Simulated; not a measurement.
# Zr: single-point calculation

System: Zr (P6₃/mmc, 2 atoms in the cell).
Method: DFT, PBE, PAW with the program's default frozen-core files, scalar-relativistic, no spin polarisation.

Its volume is 0.69 times that of the source entry. It belongs to a series of runs on one base structure; here: volume scaled by 0.685, to set the pressure. Figures and captions count atoms from 1; the log counts them from 0 in places.

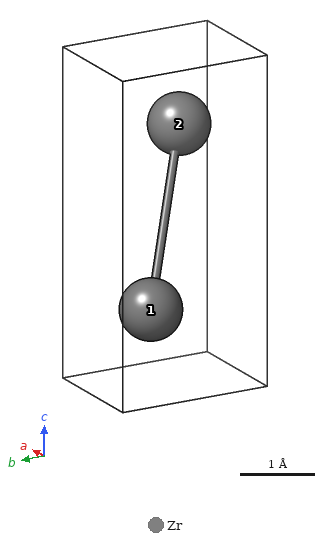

Fig. 1: The structure as given in the input (ball-and-stick view of the cell of the calculation, seen at an oblique angle; atoms are numbered from 1 in the order of the input). Near neighbours in the crystal (not all of them lie inside the picture): Zr has 12 Zr at 2.81 to 2.85 Å.

The input:
```yaml
crystal:
  lattice:
    - [2.8492750267, 0.0, 0.0]
    - [-1.4246375134, 2.4675445555, 0.0]
    - [0.0, 0.0, 4.5580087224]
  atoms:
    - { symbol: Zr, position: [0.3333333333, 0.6666666667, 0.25] }
    - { symbol: Zr, position: [0.6666666667, 0.3333333333, 0.75] }
kpoints:
  mp_grid: { grid: [16, 16, 9] }
scf:
  occupations: { method: fermi_dirac, width: 0.05 }
hamiltonian:
  xc: pbe
  pseudopotentials: { kind: paw }
output:
  forces: true
  stress: true
  eigenvalues: true
  write_density: true
  write_potential: true
  elf: true
  volumetric_format: npy
```

Command:
```bash
dft run input.yaml --threads 1 --pin off --max-ram 3584MiB --backend cpu --events-out ev --progress --plain --runs-dir out
```

Output:
```
Engine: dft, aarch64-unknown-linux-gnu
Pseudopotentials: kind: paw
Pseudopotential: Zr, paw, valence charge 12, recommended cutoff 420 eV (normal), Zr.paw
Functional definition: PBE
  parameter kappa = 0.804
  parameter beta = 0.06672455060314922
  exchange = pbe_x(kappa = kappa, mu = beta*pi^2/3)
  correlation = pbe_c(beta = beta)
Crystal: 2 atoms, lattice volume = 32.046 Å³
Basis set: ecut = 420 eV, 615 PW (Γ), exchange–correlation on 40×40×64 points (8 copies of the dense FFT grid, shifted against one another)
Bands: 16, of which v1, the nominal top of the filled ones, is band 12 counted from 1 (11 counted from 0)
Symmetry: 24 space group operations
Space group: P63/mmc (ITA 194), of the structure as read, at distance tolerance 3.2e-5 Å
k-points: 150 of 2304
Non-local potential: Zr, projectors of the file, l = 0: 3, l = 1: 2, l = 2: 2, l = 3: 2
PAW form: soft (Blöchl's): semilocal exchange-correlation on the pseudo side does not see the compensation charge
PAW one-centre angular grid: Zr, 590 points (default); XC on 64 Gauss nodes
Initial density: superposition of atomic densities (neutral atoms: chi_scale 0, normalization atom), corrected by the library's trained network
Initial wavefunctions: pseudopotential atomic-orbital guess
Functional: x = pbe(κ = 0.804, μ = 0.2195149727645171), c = pbe(β = 0.06672455060314922)
SCF iter   1: F=—  HF=-8365.402083 eV  |F-HF|=—  |Δ(HF+E_count)|=         —  Δρ=5.34e-3  dr2=3.33e-3  ethr=1.77e-3  ⟨swp⟩=5.1  Hψ=10552  notcnv=0
preconditioner: auto → none  [metal: Δε(μ)=0.013 eV  Ē_g=18.663 eV  σ=0.050 eV  W_gap=0.07  n_scr=8 (ndim 8)  ℏωp=29.3 eV  f_vac=0.000  D(μ)=1.49/eV (n_scr^D=22)  sad-step TF]
SCF iter   2: F=—  HF=-8365.407266 eV  |F-HF|=—  |Δ(HF+E_count)|=   5.18e-3  Δρ=3.27e-3  dr2=1.37e-3  ethr=1.39e-5  ⟨swp⟩=2.2  Hψ=4233  notcnv=0
SCF iter   3: F=—  HF=-8365.407746 eV  |F-HF|=—  |Δ(HF+E_count)|=   4.80e-4  Δρ=4.33e-4  dr2=4.06e-5  ethr=5.72e-6  ⟨swp⟩=2.0  Hψ=2971  notcnv=0
SCF iter   4: F=—  HF=-8365.407721 eV  |F-HF|=—  |Δ(HF+E_count)|=   2.45e-5  Δρ=1.01e-4  dr2=8.41e-7  ethr=1.69e-7  ⟨swp⟩=2.0  Hψ=3840  notcnv=0
iter 5 did not close the SCF: its close was put off for the readings that it lacked (scf_convergence_deferred on its scf_iter line)
SCF iter   5: F=-8365.407718 eV  HF=-8365.407718 eV  |F-HF|=4.78e-8  |Δ(HF+E_count)|=   3.05e-6  Δρ=1.79e-5  dr2=6.62e-8  ethr=3.50e-9  ⟨swp⟩=2.0  Hψ=3994  notcnv=0
SCF iter   6: F=-8365.407718 eV  HF=-8365.407718 eV  |F-HF|=9.82e-11  |Δ(HF+E_count)|=   2.96e-8  Δρ=1.79e-6  dr2=4.04e-10  ethr=2.76e-10  ⟨swp⟩=5.1  Hψ=13835  notcnv=0
SCF 1 converged in 6 iterations: F = -8365.407718 eV  dr2 = 4.04e-10
  greatest PAW one-centre occupation: 0.997 electrons in one spin orbital (limit 2), on the Zr atom at site 1 (counted from 0), in its partial waves of l = 0
SCF converged after 6 iterations
Free energy (F): -8365.407718 eV
Harris-Foulkes:  -8365.407718 eV  (|F-HF|=9.82e-11)
Internal energy: -8365.394892 eV  (E = F + TS)
E sigma→0 (E₀):  -8365.401305 eV
Entropy (-TS):   -0.012826 eV (-6.413 meV/atom)
Fermi energy:    21.158775 eV
--- Per-component energies (eV) ---
  E_band       = -17.249536
  E_kinetic    = 692.074149
  E_local      = -893.289201  (includes V_loc(G=0)·N_el)
  E_nonlocal   = 165.718645
  E_hartree    = 287.857815
  E_xc         = -331.753317
  E_vxc        = -393.407628  (∫ρ·V_xc dr)
  E_paw        = -5910.662367  (= ΣΔE_a)
  E_vpaw       = -164.060954  (= ΣTr[D̂ρ^β])
  E_aug_tail   = 0.000053  (compensation charges beyond the density's cutoff)
  E_ewald      = -2375.340670
  E_smearing   = -0.012826  (= −TS)
  E_closure    = 0.000000  (closes the sum)
  Σ components = -8365.407718   (vs F -8365.407718, Δ=0.00e0)
--- Forces (eV/Å), atoms counted from 1 ---
  atom   1  Zr    -0.00000000    -0.00000000     0.00000000
  atom   2  Zr    -0.00000000     0.00000000     0.00000000
  max |Σ_I F_I| component: 3.70e-17 eV/Å
--- Stress (GPa, compression-positive) ---
       60.324130      -0.000000       0.000000
       -0.000000      60.324130       0.000000
        0.000000       0.000000      72.456957
  P = ⅓ Tr σ = 64.3684 GPa (643.684 kbar)
--- Band table (eV; the first three rows and the last of 150) ---
  k-point 0: bands = ["-27.3803", "-26.7318", "-6.8255", "-4.2837", "-4.2837", "-3.8927", "-3.8927", "-3.8335", "15.3766", "16.9864", "21.8940", "21.8940", "22.1160", "23.0181", "23.0181", "23.9761"]
  k-point 1: bands = ["-27.3620", "-26.7527", "-6.7451", "-4.2722", "-4.2722", "-3.9376", "-3.9048", "-3.9048", "15.5390", "17.0441", "21.8126", "21.8126", "22.0009", "22.8894", "22.8894", "24.2257"]
  k-point 2: bands = ["-27.3088", "-26.8124", "-6.5112", "-4.2390", "-4.2390", "-4.2307", "-3.9395", "-3.9395", "15.9893", "17.1990", "21.6765", "21.6765", "21.7037", "22.5758", "22.5758", "23.4237"]
  k-point 149: bands = ["-26.6422", "-26.6332", "-6.2323", "-6.2204", "-5.6362", "-5.4744", "-4.3536", "-4.3207", "18.6384", "18.7518", "19.3840", "19.6973", "21.6689", "21.7883", "23.5889", "23.9762"]
```

File rho_z.tsv:
```
# z_ang	rho[e/angstrom^3]
# format = dft-planar-average/11
# lattice	2.849275027	0.000000000	0.000000000
# lattice	-1.424637513	2.467544555	0.000000000
# lattice	0.000000000	0.000000000	4.558008722
# sites	2
# site	40	-0.000000000	1.645029704	1.139502181
# site	40	1.424637513	0.822514852	3.418506542
0.000000	2.884875e-1
0.142438	3.087192e-1
0.284876	3.796591e-1
0.427313	5.184615e-1
0.569751	7.215414e-1
0.712189	9.452977e-1
0.854627	1.124595e0
0.997064	1.223210e0
1.139502	1.251299e0
1.281940	1.223210e0
1.424378	1.124595e0
1.566815	9.452977e-1
1.709253	7.215414e-1
1.851691	5.184615e-1
1.994129	3.796591e-1
2.136567	3.087192e-1
2.279004	2.884875e-1
2.421442	3.087192e-1
2.563880	3.796591e-1
2.706318	5.184615e-1
2.848755	7.215414e-1
2.991193	9.452977e-1
3.133631	1.124595e0
3.276069	1.223210e0
3.418507	1.251299e0
3.560944	1.223210e0
3.703382	1.124595e0
3.845820	9.452977e-1
3.988258	7.215414e-1
4.130695	5.184615e-1
4.273133	3.796591e-1
4.415571	3.087192e-1
```

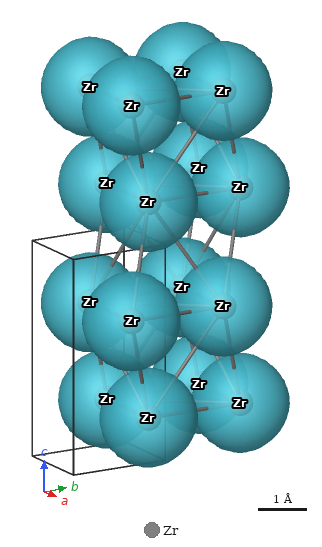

Fig. 2: Isosurface of the valence electron density at 0.6 e/Å³ (cyan), seen slightly off an axis. Sticks mark near contacts. The outline is the cell set on symmetry axes. At this value the density breaks into separate islands; it holds about 70 % of the electrons treated as valence (semicore included). It is pinched off along the Zr–Zr (2.81 Å) contacts. On the grid the lowest density along these lines, outside the cores, is 0.28 e/Å³ (Zr–Zr, 2.81 Å). The fields are those of the smooth PAW valence density.

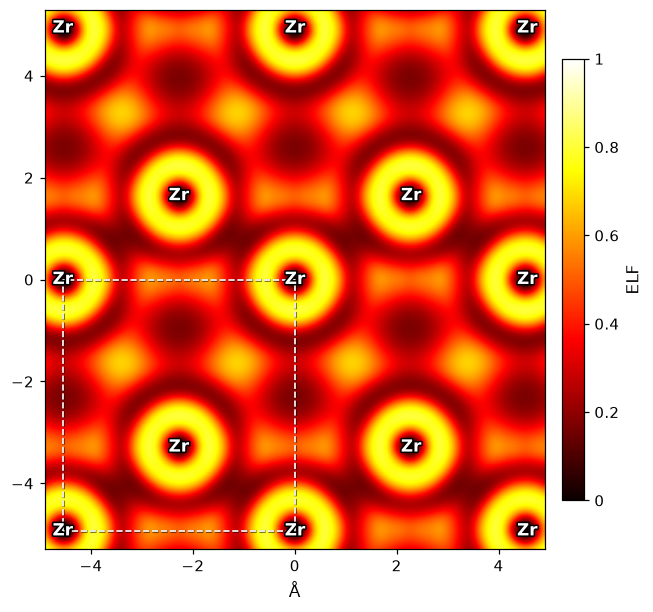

Fig. 3: Electron localisation function on the (110) plane of the conventional cell. The section cuts through Zr sites. Zr–Zr (2.81 Å): the ELF is about 0.15 at the midpoint; no shared electron pair.  The strong features right at Zr lie inside the PAW spheres (semicore, d or f shells) and say nothing about bonding.

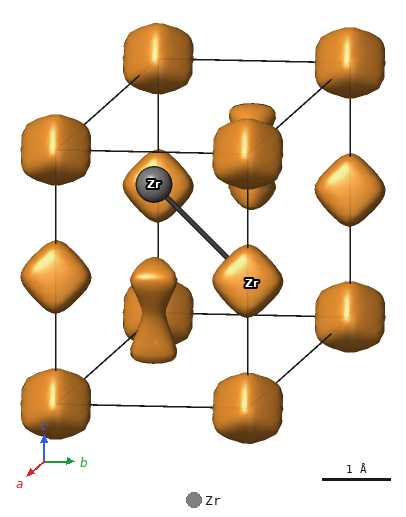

Fig. 4: Isosurface of the ELF at 0.45 (orange), seen at an oblique angle. Core shells and regions of very low density are left out. Sticks mark near contacts. The outline is the cell set on symmetry axes. Along the contacts the grid gives the following. Zr–Zr (2.81 Å): the ELF is about 0.15 at the midpoint; no localised pair between them.

Key numbers:

- outcome: converged
- space group (tolerance 0.01 Å): P6₃/mmc (194)
- electrons treated: 24
- free energy: −8365.4077 eV
- Fermi energy: 21.159 eV
- pressure: 64.37 GPa
- largest force (length of the vector): under 0.001 eV/Å
- hardware: 1 thread of Arm Neoverse V1, 24 GiB of memory available, shared host
- wall time: 5.4 s
- peak memory: 0.34 GiB

Remarks:

The cell is under a pressure of 64 GPa at this level, so it is not at its equilibrium volume.
